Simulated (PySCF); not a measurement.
# CH7BFP: NMR shifts at several levels of theory

How much do the NMR shifts of CH7BFP (`FC[BH2-][PH3+]`) depend on the level of theory, and what does each level cost?

Computed with PySCF 2.14.0, with density-fitted response routines of our own, on a single molecule in the gas phase. Atoms are numbered from 0 throughout.

### Step 1. The molecule as given

11 atoms, charge 0, multiplicity 1; geometry from: GFN2-xTB. The atoms were then displaced at random by about 0.01 Å, so the start is not that level's minimum.

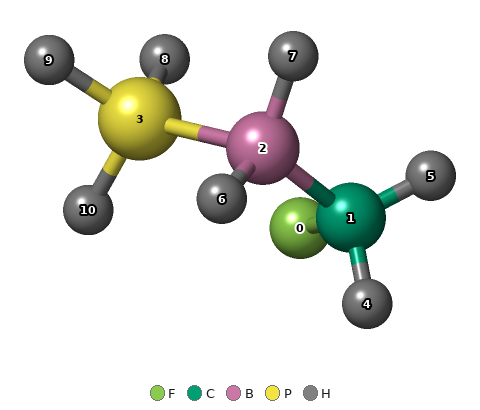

The starting geometry (fluorine green, carbon teal, boron pink, phosphorus yellow, hydrogen grey), atoms numbered.

### Step 2. Optimising the geometry at PBE0-D3(BJ)/def2-SVP

What the job is given:

```
{"job": {"xc": "PBE0", "basis": "def2-SVP", "d3": "d3bj", "grid": 1, "shake": 0.01, "kind": "geom"}, "charge": 0, "multiplicity": 1}
F     -0.421350    -1.653620    -0.063150
C     -1.315270    -0.557920     0.253260
B     -0.446980     0.829320     0.168830
P      1.340010     0.132330    -0.302100
H     -2.130480    -0.629020    -0.475000
H     -1.708340    -0.790250     1.241850
H     -0.733050     1.569330    -0.700430
H     -0.274040     1.396090     1.215030
H      1.923620    -0.762250     0.562960
H      2.360930     1.010340    -0.448190
H      1.443070    -0.570180    -1.468730
```

On the command line:

```
OMP_NUM_THREADS=1 python probes_run.py task.json out
```

This one command runs all jobs of the session in turn.

Output:

```text
step   0  E = -507.78477875  max force = 0.034807
step   1  E = -507.79109706  max force = 0.008039
step   2  E = -507.79150080  max force = 0.001737
step   3  E = -507.79152563  max force = 0.000640
step   4  E = -507.79153851  max force = 0.000509
step   5  E = -507.79156303  max force = 0.002020
step   6  E = -507.79168642  max force = 0.006577
step   7  E = -507.78964322  max force = 0.017486
step   8  E = -507.79184511  max force = 0.012742
step   9  E = -507.79218344  max force = 0.009638
step  10  E = -507.79271833  max force = 0.007076
step  11  E = -507.79301354  max force = 0.008639
step  12  E = -507.79399864  max force = 0.001859
step  13  E = -507.79407749  max force = 0.001094
step  14  E = -507.79410099  max force = 0.000585
step  15  E = -507.79411534  max force = 0.000295
optimisation converged
```

Run time: 42 s. Hardware: 1 thread of Arm Neoverse V1, shared host; peak memory 0.39 GiB.

Along the way: (the energy doesn't fall at every step)

| step | energy from step 0 (eV) | largest force component (eV/Å) |
| --- | --- | --- |
| 0 | 0.0000 | 1.7898 |
| 1 | -0.1719 | 0.4134 |
| 2 | -0.1829 | 0.0893 |
| 3 | -0.1836 | 0.0329 |
| 4 | -0.1839 | 0.0262 |
| 5 | -0.1846 | 0.1039 |
| 6 | -0.1880 | 0.3382 |
| 7 | -0.1324 | 0.8992 |
| 8 | -0.1923 | 0.6552 |
| 9 | -0.2015 | 0.4956 |
| 10 | -0.2160 | 0.3639 |
| 11 | -0.2241 | 0.4442 |
| 12 | -0.2509 | 0.0956 |
| 13 | -0.2530 | 0.0563 |
| 14 | -0.2537 | 0.0301 |
| 15 | -0.2541 | 0.0152 |

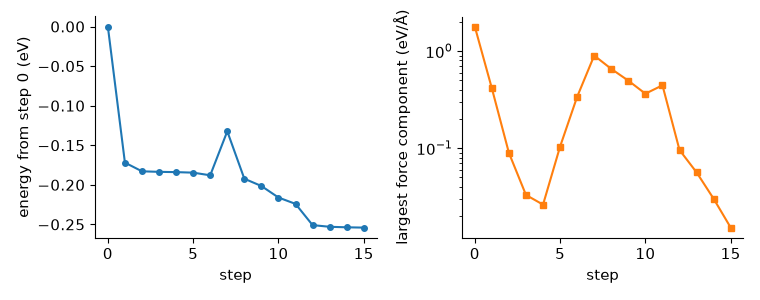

Energy and largest force along the relaxation.

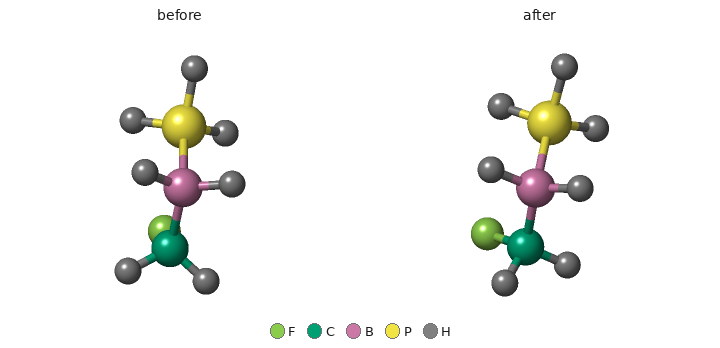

Before and after, at one scale.

Close pairs (by a distance rule), those that changed most:

| bond | before (Å) | after (Å) | change (Å) |
| --- | --- | --- | --- |
| P3–H9 | 1.354 | 1.414 | +0.060 |
| F0–C1 | 1.449 | 1.402 | -0.047 |
| P3–H10 | 1.366 | 1.413 | +0.047 |
| B2–H6 | 1.177 | 1.224 | +0.047 |
| P3–H8 | 1.374 | 1.418 | +0.044 |
| B2–P3 | 1.975 | 1.943 | -0.032 |
| C1–B2 | 1.639 | 1.609 | -0.030 |
| B2–H7 | 1.202 | 1.222 | +0.020 |

The next job starts from the end point, and lists it.

| at the end point | value |
| --- | --- |
| point group (found at 0.08 Å tolerance) | C1 |
| rotational constants (GHz, main isotopes) | 9.993, 3.366, 2.760 |
| dipole moment (D) | 3.67 |

### Step 3. NMR shieldings: HF/pcSseg-2

What the job is given:

```
{"job": {"kind": "nmr", "xc": "HF", "basis": "pcSseg-2", "pop": false}, "charge": 0, "multiplicity": 1}
F     -0.826176    -1.593284    -0.761538
C     -1.287547    -0.682730     0.199079
B     -0.494453     0.710942     0.069869
P      1.377033     0.235515    -0.145280
H     -2.369756    -0.539967     0.035302
H     -1.171435    -1.169159     1.184760
H     -0.693820     1.323452    -0.970533
H     -0.520771     1.429350     1.058656
H      1.994972    -0.599576     0.819847
H      2.294310     1.311611    -0.170094
H      1.735080    -0.442319    -1.332197
```

With the program's defaults for keys left out, this is: GIAO HF/pcSseg-2 NMR shielding, non-relativistic, gas phase.

Output:

```text
final grid: 83552 points
cycle   1  E = -506.7610327491  dE =  2.656e-01  |g| = 5.488e-01  |ddm| = 2.013e+00
cycle   2  E = -506.8321977564  dE = -7.117e-02  |g| = 2.951e-01  |ddm| = 4.978e-01
cycle   3  E = -506.8460198624  dE = -1.382e-02  |g| = 6.457e-02  |ddm| = 1.488e-01
cycle   4  E = -506.8475415582  dE = -1.522e-03  |g| = 1.681e-02  |ddm| = 7.636e-02
cycle   5  E = -506.8476500335  dE = -1.085e-04  |g| = 3.702e-03  |ddm| = 2.275e-02
cycle   6  E = -506.8476583124  dE = -8.279e-06  |g| = 9.373e-04  |ddm| = 8.272e-03
cycle   7  E = -506.8476588774  dE = -5.650e-07  |g| = 2.869e-04  |ddm| = 2.264e-03
cycle   8  E = -506.8476589275  dE = -5.002e-08  |g| = 9.486e-05  |ddm| = 6.045e-04
cycle   9  E = -506.8476589326  dE = -5.183e-09  |g| = 2.338e-05  |ddm| = 1.790e-04
cycle  10  E = -506.8476589331  dE = -4.527e-10  |g| = 6.002e-06  |ddm| = 5.445e-05
converged SCF energy = -506.8476589331

GIAO shielding tensors (ppm)
atom      isotropic    diamagn.    paramagn.     s11        s22        s33       span
  0 F      466.245     471.066      -4.821    410.462    479.388    508.886     98.424
  1 C      114.397     237.207    -122.810     63.296     94.638    185.257    121.961
  2 B      143.823     182.944     -39.120    134.719    140.949    155.802     21.083
  3 P      455.898     962.741    -506.842    421.117    428.752    517.826     96.709
  4 H       27.272      28.404      -1.132     23.471     26.927     31.417      7.946
  5 H       27.740      29.514      -1.774     23.519     27.469     32.233      8.714
  6 H       29.945      28.915       1.030     26.841     29.133     33.861      7.020
  7 H       30.298      28.834       1.464     27.314     29.130     34.451      7.137
  8 H       27.640      28.998      -1.358     23.992     24.758     34.169     10.177
  9 H       27.751      28.408      -0.657     24.247     24.520     34.487     10.240
 10 H       27.395      28.936      -1.541     23.451     25.242     33.492     10.041
```

It took 11 s on 1 thread of Arm Neoverse V1, shared host; peak memory 1 GiB.

Shifts follow as δ = σ(reference) − σ, with reference shieldings (ppm) from runs at the same level and on the same kind of geometry: ¹H TMS 31.68, ¹³C TMS 191.5, ¹⁹F CFCl3 245.3, ³¹P H3PO4 344.0, ¹¹B BF3·OEt2 114.5. The references are single molecules in the gas phase, so shifts against H2O, NH3, PH3, H3PO4 or CFCl3 are not on the usual liquid scales and can be off by tens of ppm. Atoms listed in one row are averaged.

| atoms | environment | σ (ppm) | δ (ppm) |
| --- | --- | --- | --- |
| C1 | sp3 CH2 bonded to B and F | 114.4 | 77.1 |
| H4, H5 | hydrogen on an sp3 CH2 bonded to B and F | 27.51 | 4.18 |
| H8, H9, H10 | hydrogen on a phosphorus bonded to B | 27.60 | 4.09 |
| H6, H7 | hydrogen on a boron bonded to C, P | 30.12 | 1.56 |
| F0 | fluorine on an sp3 carbon | 466.2 | -221.0 |
| B2 | boron bonded to C, P, 2 H | 143.8 | -29.3 |
| P3 | phosphorus bonded to B, 3 H | 455.9 | -111.9 |

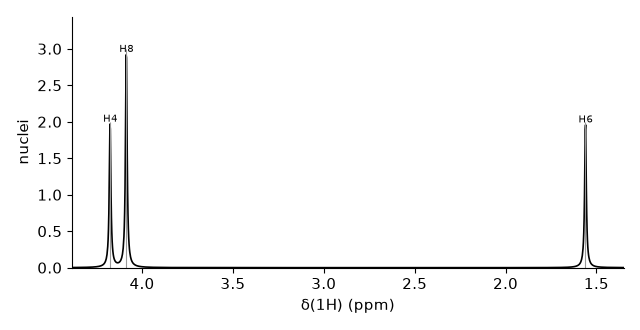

¹H lines at the computed shifts, without couplings. Lines are broadened to a width of 0.01 ppm (Lorentzian).

### Step 4. Nuclear shieldings: LDA/pcSseg-2

Settings changed since step 3:

```diff
@@ -1,2 +1,2 @@
-{"job": {"kind": "nmr", "xc": "HF", "basis": "pcSseg-2", "pop": false}, "charge": 0, "multiplicity": 1}
+{"job": {"kind": "nmr", "xc": "LDA", "basis": "pcSseg-2", "pop": false}, "charge": 0, "multiplicity": 1}
 F     -0.826176    -1.593284    -0.761538
```

With the program's defaults for keys left out, this is: GIAO LDA/pcSseg-2 NMR shielding, non-relativistic, gas phase.

Output:

```text
coarse grid: 9224 points
cycle   1  E = -505.7371157465  dE =  1.020e-01  |g| = 6.165e-01  |ddm| = 2.167e+00
cycle   2  E = -505.5476738068  dE =  1.894e-01  |g| = 1.062e+00  |ddm| = 2.118e+00
cycle   3  E = -505.8333172281  dE = -2.856e-01  |g| = 1.180e-01  |ddm| = 1.650e+00
cycle   4  E = -505.8348108878  dE = -1.494e-03  |g| = 6.885e-02  |ddm| = 1.230e-01
cycle   5  E = -505.8358358142  dE = -1.025e-03  |g| = 1.687e-02  |ddm| = 6.540e-02
cycle   6  E = -505.8358888950  dE = -5.308e-05  |g| = 7.234e-03  |ddm| = 1.642e-02
cycle   7  E = -505.8359004678  dE = -1.157e-05  |g| = 9.794e-04  |ddm| = 5.149e-03
cycle   8  E = -505.8359007037  dE = -2.360e-07  |g| = 1.994e-04  |ddm| = 9.158e-04
final grid: 83552 points
cycle   9  E = -505.8353361066  dE = -6.900e-05  |g| = 5.292e-03  |ddm| = 3.565e-02
cycle  10  E = -505.8353221733  dE =  1.393e-05  |g| = 1.018e-02  |ddm| = 7.595e-03
cycle  11  E = -505.8353415176  dE = -1.934e-05  |g| = 1.018e-03  |ddm| = 5.180e-03
cycle  12  E = -505.8353416560  dE = -1.384e-07  |g| = 4.820e-04  |ddm| = 1.032e-03
cycle  13  E = -505.8353417025  dE = -4.649e-08  |g| = 3.943e-05  |ddm| = 3.599e-04
cycle  14  E = -505.8353417028  dE = -3.311e-10  |g| = 1.747e-05  |ddm| = 6.169e-05
converged SCF energy = -505.8353417028

GIAO shielding tensors (ppm)
atom      isotropic    diamagn.    paramagn.     s11        s22        s33       span
  0 F      424.795     470.716     -45.921    357.756    452.046    464.584    106.828
  1 C       89.719     240.556    -150.837     32.809     62.813    173.535    140.726
  2 B      132.920     186.656     -53.735    119.758    131.053    147.950     28.192
  3 P      427.938     967.455    -539.517    391.261    405.903    486.650     95.389
  4 H       25.746      28.127      -2.382     21.754     25.822     29.660      7.906
  5 H       26.155      28.714      -2.559     21.399     26.344     30.722      9.322
  6 H       28.575      28.000       0.575     25.276     27.873     32.575      7.299
  7 H       28.893      27.888       1.004     25.801     28.119     32.758      6.956
  8 H       26.491      28.081      -1.590     22.791     23.473     33.209     10.418
  9 H       26.551      27.794      -1.243     23.063     23.562     33.029      9.966
 10 H       26.137      28.158      -2.021     22.317     23.887     32.208      9.891
```

Wall time 26 s (1 thread of Arm Neoverse V1, shared host); peak memory 0.75 GiB.

Key values: δ C1 90.6, F0 -286.6, B2 -41.9, P3 -168.8, H4 4.82, H8 4.38 ppm (means over like atoms).

### Step 5. Nuclear shieldings: PBE/pcSseg-2

Settings changed since step 4:

```diff
@@ -1,2 +1,2 @@
-{"job": {"kind": "nmr", "xc": "LDA", "basis": "pcSseg-2", "pop": false}, "charge": 0, "multiplicity": 1}
+{"job": {"kind": "nmr", "xc": "PBE", "basis": "pcSseg-2", "pop": false}, "charge": 0, "multiplicity": 1}
 F     -0.826176    -1.593284    -0.761538
```

With the program's defaults for keys left out, this is: GIAO PBE/pcSseg-2 NMR shielding, non-relativistic, gas phase.

Output:

```text
coarse grid: 9224 points
cycle   1  E = -507.9592173584  dE =  1.048e-01  |g| = 6.101e-01  |ddm| = 2.100e+00
cycle   2  E = -507.7873647848  dE =  1.719e-01  |g| = 1.044e+00  |ddm| = 2.100e+00
cycle   3  E = -508.0511844891  dE = -2.638e-01  |g| = 1.195e-01  |ddm| = 1.639e+00
cycle   4  E = -508.0528640270  dE = -1.680e-03  |g| = 6.651e-02  |ddm| = 1.255e-01
cycle   5  E = -508.0538567246  dE = -9.927e-04  |g| = 1.605e-02  |ddm| = 6.382e-02
cycle   6  E = -508.0539069266  dE = -5.020e-05  |g| = 6.313e-03  |ddm| = 1.561e-02
cycle   7  E = -508.0539164118  dE = -9.485e-06  |g| = 8.142e-04  |ddm| = 4.902e-03
final grid: 83552 points
cycle   8  E = -508.0638601944  dE = -1.023e-04  |g| = 1.049e-02  |ddm| = 4.240e-02
cycle   9  E = -508.0638024275  dE =  5.777e-05  |g| = 1.969e-02  |ddm| = 1.935e-02
cycle  10  E = -508.0638851352  dE = -8.271e-05  |g| = 2.166e-03  |ddm| = 1.241e-02
cycle  11  E = -508.0638858666  dE = -7.315e-07  |g| = 6.910e-04  |ddm| = 1.997e-03
cycle  12  E = -508.0638859541  dE = -8.743e-08  |g| = 1.186e-04  |ddm| = 6.729e-04
cycle  13  E = -508.0638859573  dE = -3.214e-09  |g| = 3.570e-05  |ddm| = 1.351e-04
cycle  14  E = -508.0638859576  dE = -3.034e-10  |g| = 8.922e-06  |ddm| = 4.527e-05
converged SCF energy = -508.0638859576

GIAO shielding tensors (ppm)
atom      isotropic    diamagn.    paramagn.     s11        s22        s33       span
  0 F      417.972     471.207     -53.235    359.297    441.151    453.468     94.171
  1 C       90.939     239.628    -148.690     36.526     66.048    170.242    133.716
  2 B      132.772     187.346     -54.574    120.384    130.767    147.165     26.781
  3 P      431.095     966.982    -535.888    395.474    407.865    489.945     94.471
  4 H       26.269      28.232      -1.963     22.356     26.289     30.163      7.807
  5 H       26.669      29.059      -2.390     22.044     26.805     31.157      9.113
  6 H       29.046      28.683       0.363     25.893     28.366     32.877      6.984
  7 H       29.364      28.533       0.831     26.386     28.597     33.108      6.722
  8 H       26.968      28.712      -1.744     23.381     24.103     33.421     10.040
  9 H       27.040      28.275      -1.234     23.642     24.149     33.331      9.689
 10 H       26.640      28.753      -2.113     22.970     24.474     32.476      9.506
```

Wall time 30 s (1 thread of Arm Neoverse V1, shared host); peak memory 0.82 GiB.

This run: δ C1 88.5, F0 -275.0, B2 -40.1, P3 -149.3, H4 4.71, H8 4.30 ppm (means over like atoms).

### Step 6. NMR shieldings: BLYP/pcSseg-2

Settings changed since step 5:

```diff
@@ -1,2 +1,2 @@
-{"job": {"kind": "nmr", "xc": "PBE", "basis": "pcSseg-2", "pop": false}, "charge": 0, "multiplicity": 1}
+{"job": {"kind": "nmr", "xc": "BLYP", "basis": "pcSseg-2", "pop": false}, "charge": 0, "multiplicity": 1}
 F     -0.826176    -1.593284    -0.761538
```

Method: GIAO BLYP/pcSseg-2 NMR shielding, non-relativistic, gas phase.

Output:

```text
coarse grid: 9224 points
cycle   1  E = -508.2613383546  dE =  9.505e-02  |g| = 6.346e-01  |ddm| = 2.083e+00
cycle   2  E = -508.0677981327  dE =  1.935e-01  |g| = 1.129e+00  |ddm| = 2.273e+00
cycle   3  E = -508.3559619502  dE = -2.882e-01  |g| = 1.357e-01  |ddm| = 1.818e+00
cycle   4  E = -508.3582360097  dE = -2.274e-03  |g| = 7.283e-02  |ddm| = 1.423e-01
cycle   5  E = -508.3594627127  dE = -1.227e-03  |g| = 1.758e-02  |ddm| = 7.187e-02
cycle   6  E = -508.3595236167  dE = -6.090e-05  |g| = 6.630e-03  |ddm| = 1.671e-02
cycle   7  E = -508.3595344881  dE = -1.087e-05  |g| = 8.808e-04  |ddm| = 5.425e-03
cycle   8  E = -508.3595346710  dE = -1.829e-07  |g| = 2.081e-04  |ddm| = 8.240e-04
final grid: 83552 points
cycle   9  E = -508.3683487890  dE = -7.918e-05  |g| = 8.341e-03  |ddm| = 3.977e-02
cycle  10  E = -508.3683140590  dE =  3.473e-05  |g| = 1.617e-02  |ddm| = 1.175e-02
cycle  11  E = -508.3683622237  dE = -4.816e-05  |g| = 1.496e-03  |ddm| = 8.041e-03
cycle  12  E = -508.3683625686  dE = -3.449e-07  |g| = 6.123e-04  |ddm| = 1.491e-03
cycle  13  E = -508.3683626412  dE = -7.264e-08  |g| = 7.783e-05  |ddm| = 5.022e-04
cycle  14  E = -508.3683626425  dE = -1.227e-09  |g| = 3.700e-05  |ddm| = 1.244e-04
cycle  15  E = -508.3683626429  dE = -4.303e-10  |g| = 6.748e-06  |ddm| = 4.591e-05
converged SCF energy = -508.3683626429

GIAO shielding tensors (ppm)
atom      isotropic    diamagn.    paramagn.     s11        s22        s33       span
  0 F      416.453     472.165     -55.712    361.156    437.330    450.873     89.717
  1 C       85.361     237.255    -151.894     30.324     61.059    164.701    134.377
  2 B      128.399     184.735     -56.336    116.102    126.717    142.379     26.276
  3 P      408.678     966.352    -557.674    371.501    383.188    471.343     99.842
  4 H       26.472      28.532      -2.060     22.645     26.499     30.272      7.627
  5 H       26.871      29.188      -2.317     22.305     26.988     31.320      9.015
  6 H       29.280      28.711       0.569     26.264     28.664     32.912      6.648
  7 H       29.598      28.610       0.988     26.787     28.926     33.082      6.296
  8 H       27.209      28.808      -1.600     23.753     24.477     33.395      9.642
  9 H       27.296      28.441      -1.145     24.013     24.517     33.358      9.345
 10 H       26.879      28.848      -1.968     23.323     24.843     32.472      9.149
```

It took 32 s on 1 thread of Arm Neoverse V1, shared host; peak memory 0.74 GiB.

Key values: δ C1 89.6, F0 -273.3, B2 -37.3, P3 -137.4, H4 4.70, H8 4.25 ppm (means over like atoms).

### Step 7. Nuclear shieldings: BP86/pcSseg-2

Settings changed since step 6:

```diff
@@ -1,2 +1,2 @@
-{"job": {"kind": "nmr", "xc": "BLYP", "basis": "pcSseg-2", "pop": false}, "charge": 0, "multiplicity": 1}
+{"job": {"kind": "nmr", "xc": "BP86", "basis": "pcSseg-2", "pop": false}, "charge": 0, "multiplicity": 1}
 F     -0.826176    -1.593284    -0.761538
```

Level: GIAO BP86/pcSseg-2 NMR shielding, non-relativistic, gas phase.

Output:

```text
coarse grid: 9224 points
cycle   1  E = -508.3601056742  dE =  1.024e-01  |g| = 6.085e-01  |ddm| = 2.090e+00
cycle   2  E = -508.2015598059  dE =  1.585e-01  |g| = 1.035e+00  |ddm| = 1.921e+00
cycle   3  E = -508.4494888900  dE = -2.479e-01  |g| = 1.215e-01  |ddm| = 1.455e+00
cycle   4  E = -508.4512811476  dE = -1.792e-03  |g| = 6.593e-02  |ddm| = 1.240e-01
cycle   5  E = -508.4522710924  dE = -9.899e-04  |g| = 1.475e-02  |ddm| = 6.279e-02
cycle   6  E = -508.4523137946  dE = -4.270e-05  |g| = 5.887e-03  |ddm| = 1.434e-02
cycle   7  E = -508.4523221693  dE = -8.375e-06  |g| = 8.308e-04  |ddm| = 4.682e-03
final grid: 83552 points
cycle   8  E = -508.4611463781  dE = -9.527e-05  |g| = 5.153e-03  |ddm| = 4.162e-02
cycle   9  E = -508.4611361982  dE =  1.018e-05  |g| = 8.123e-03  |ddm| = 9.918e-03
cycle  10  E = -508.4611527443  dE = -1.655e-05  |g| = 1.263e-03  |ddm| = 6.384e-03
cycle  11  E = -508.4611529402  dE = -1.959e-07  |g| = 6.464e-04  |ddm| = 1.049e-03
cycle  12  E = -508.4611530034  dE = -6.328e-08  |g| = 9.181e-05  |ddm| = 4.599e-04
cycle  13  E = -508.4611530053  dE = -1.843e-09  |g| = 2.745e-05  |ddm| = 1.033e-04
cycle  14  E = -508.4611530055  dE = -1.577e-10  |g| = 7.435e-06  |ddm| = 3.202e-05
converged SCF energy = -508.4611530055

GIAO shielding tensors (ppm)
atom      isotropic    diamagn.    paramagn.     s11        s22        s33       span
  0 F      419.269     470.956     -51.687    360.280    442.365    455.163     94.884
  1 C       91.171     239.720    -148.549     36.692     66.483    170.338    133.646
  2 B      132.627     186.572     -53.945    120.225    130.775    146.880     26.656
  3 P      426.288     967.167    -540.878    391.016    402.547    485.301     94.285
  4 H       26.361      28.316      -1.955     22.461     26.367     30.255      7.794
  5 H       26.747      29.161      -2.414     22.157     26.871     31.213      9.055
  6 H       29.121      28.678       0.443     25.989     28.455     32.919      6.930
  7 H       29.433      28.550       0.883     26.471     28.678     33.152      6.681
  8 H       27.026      28.769      -1.744     23.470     24.176     33.431      9.960
  9 H       27.109      28.322      -1.213     23.728     24.234     33.365      9.637
 10 H       26.705      28.791      -2.086     23.064     24.558     32.492      9.428
```

Run time: 33 s. Hardware: 1 thread of Arm Neoverse V1, shared host; peak memory 0.82 GiB.

This run: δ C1 88.0, F0 -275.3, B2 -39.3, P3 -146.0, H4 4.68, H8 4.29 ppm (means over like atoms).

### Step 8. NMR shieldings: OPBE/pcSseg-2

Settings changed since step 7:

```diff
@@ -1,2 +1,2 @@
-{"job": {"kind": "nmr", "xc": "BP86", "basis": "pcSseg-2", "pop": false}, "charge": 0, "multiplicity": 1}
+{"job": {"kind": "nmr", "xc": "OPBE", "basis": "pcSseg-2", "pop": false}, "charge": 0, "multiplicity": 1}
 F     -0.826176    -1.593284    -0.761538
```

Method: GIAO OPBE/pcSseg-2 NMR shielding, non-relativistic, gas phase.

Output:

```text
coarse grid: 9224 points
cycle   1  E = -508.2061792928  dE =  1.009e-01  |g| = 6.064e-01  |ddm| = 2.133e+00
cycle   2  E = -508.0544520509  dE =  1.517e-01  |g| = 1.010e+00  |ddm| = 2.192e+00
cycle   3  E = -508.2969025210  dE = -2.425e-01  |g| = 1.083e-01  |ddm| = 1.733e+00
cycle   4  E = -508.2983774468  dE = -1.475e-03  |g| = 6.194e-02  |ddm| = 1.229e-01
cycle   5  E = -508.2992843492  dE = -9.069e-04  |g| = 1.465e-02  |ddm| = 5.899e-02
cycle   6  E = -508.2993272239  dE = -4.287e-05  |g| = 5.235e-03  |ddm| = 1.503e-02
cycle   7  E = -508.2993339362  dE = -6.712e-06  |g| = 9.153e-04  |ddm| = 4.638e-03
final grid: 83552 points
cycle   8  E = -508.3069180952  dE = -2.543e-04  |g| = 1.855e-02  |ddm| = 6.891e-02
cycle   9  E = -508.3068323340  dE =  8.576e-05  |g| = 2.597e-02  |ddm| = 4.358e-02
cycle  10  E = -508.3070052313  dE = -1.729e-04  |g| = 2.214e-03  |ddm| = 2.699e-02
cycle  11  E = -508.3070061162  dE = -8.849e-07  |g| = 1.110e-03  |ddm| = 2.736e-03
cycle  12  E = -508.3070063396  dE = -2.234e-07  |g| = 2.997e-04  |ddm| = 9.662e-04
cycle  13  E = -508.3070063591  dE = -1.947e-08  |g| = 7.896e-05  |ddm| = 2.701e-04
cycle  14  E = -508.3070063604  dE = -1.307e-09  |g| = 2.284e-05  |ddm| = 8.076e-05
cycle  15  E = -508.3070063605  dE = -1.721e-10  |g| = 4.454e-06  |ddm| = 3.154e-05
converged SCF energy = -508.3070063605

GIAO shielding tensors (ppm)
atom      isotropic    diamagn.    paramagn.     s11        s22        s33       span
  0 F      419.588     471.301     -51.713    363.999    441.670    453.095     89.096
  1 C       99.097     241.778    -142.681     47.162     75.306    174.823    127.661
  2 B      137.660     191.798     -54.138    126.054    135.399    151.528     25.474
  3 P      456.986     967.902    -510.916    423.598    434.853    512.506     88.908
  4 H       26.372      27.720      -1.348     22.431     26.307     30.378      7.947
  5 H       26.759      29.023      -2.264     22.187     26.852     31.239      9.052
  6 H       29.080      29.351      -0.271     25.885     28.355     32.999      7.113
  7 H       29.419      29.048       0.371     26.349     28.558     33.350      7.002
  8 H       26.971      29.035      -2.064     23.317     24.070     33.525     10.208
  9 H       27.043      28.370      -1.327     23.581     24.078     33.469      9.888
 10 H       26.673      29.016      -2.343     22.981     24.409     32.629      9.648
```

Wall time 32 s (1 thread of Arm Neoverse V1, shared host); peak memory 0.77 GiB.

Key values: δ C1 85.3, F0 -264.4, B2 -39.9, P3 -144.5, H4 4.63, H8 4.30 ppm (means over like atoms).

(Part 1 of 2 ends here.)
